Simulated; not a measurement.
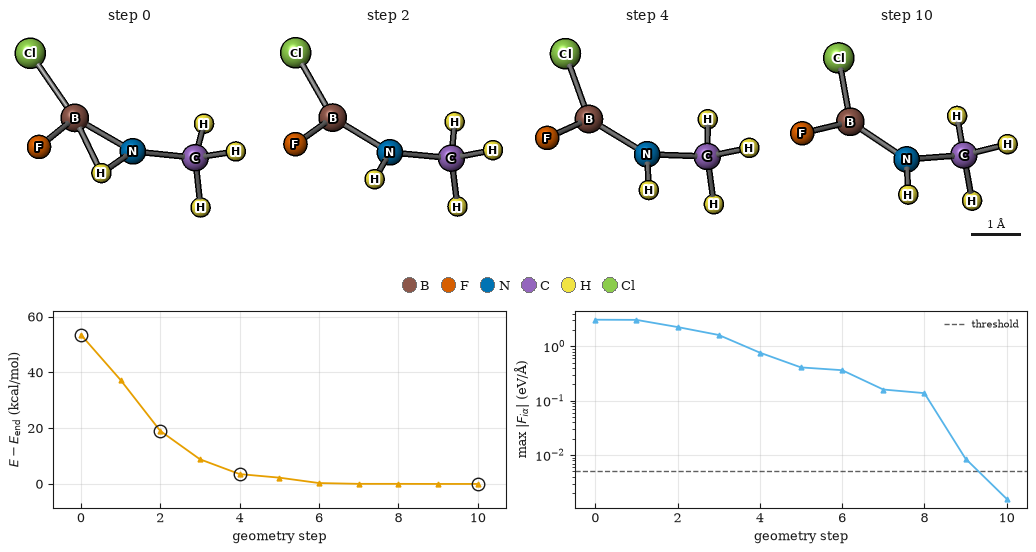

Frames of a relaxation of CH₄BClFN (started from a transition state, displaced along its imaginary mode), marked on the history of the run. Style: ball-and-stick. Shown from a free direction.

These are results of an electronic-structure code, RKS PBE0-D4/def2-TZVP, not measurements.

The input:
```yaml
crystal:
  periodic: [false, false, false]
  atoms:
    - {symbol: B, position_ang: [-0.862224, 0.624060, -0.843282]}
    - {symbol: F, position_ang: [-0.632204, 0.491484, -2.240618]}
    - {symbol: N, position_ang: [0.133833, -0.091227, -0.227784]}
    - {symbol: C, position_ang: [0.702699, -0.517017, 1.040367]}
    - {symbol: H, position_ang: [0.272229, -0.162706, -1.377875]}
    - {symbol: Cl, position_ang: [-2.287043, 1.622804, -0.512532]}
    - {symbol: H, position_ang: [1.751080, -0.184809, 1.120005]}
    - {symbol: H, position_ang: [0.190665, -0.165873, 1.946732]}
    - {symbol: H, position_ang: [0.730863, -1.616816, 1.094886]}
basis:
  gaussian: {orbitals: def2-TZVP}
hamiltonian: {xc: pbe0, dispersion: d4}
relax: {f_tol: 0.005, max_steps: 200}
```

Run as
```bash
dft run in.yaml --threads 4 --pin off --events-out ev --progress --plain --max-ram 9574MiB
```

Describe the path.

Answer. The energy falls by 53.6 kcal/mol in 10 geometry steps. Largest force component: 3.1 eV/Å at the start, 0.0016 eV/Å at the end. The largest move after the best rigid fit is that of H5, 0.75 Å. By element the largest moves are H 0.75 Å, Cl 0.72 Å, F 0.41 Å, N 0.27 Å, C 0.19 Å, B 0.13 Å. Some distances before and after: B1–H5 1.480 → 2.045 Å, N3–H5 1.161 → 1.008 Å, B1–F2 1.422 → 1.332 Å, B1–N3 1.372 → 1.387 Å. Bond angles that change, for instance: B1–N3–H5 71.0° → 116.3°, C4–N3–H5 143.1° → 115.1°, N3–B1–Cl6 142.6° → 122.6°. Cost: 33 s on 4 threads of Arm Neoverse V1, on a shared host. From step 0 to 2: H5 moves most (0.32 Å), energy −34.5 kcal/mol. From step 2 to 4: H5 moves most (0.38 Å), energy −15.5 kcal/mol. From step 4 to 10: Cl6 moves most (0.31 Å), energy −3.53 kcal/mol.
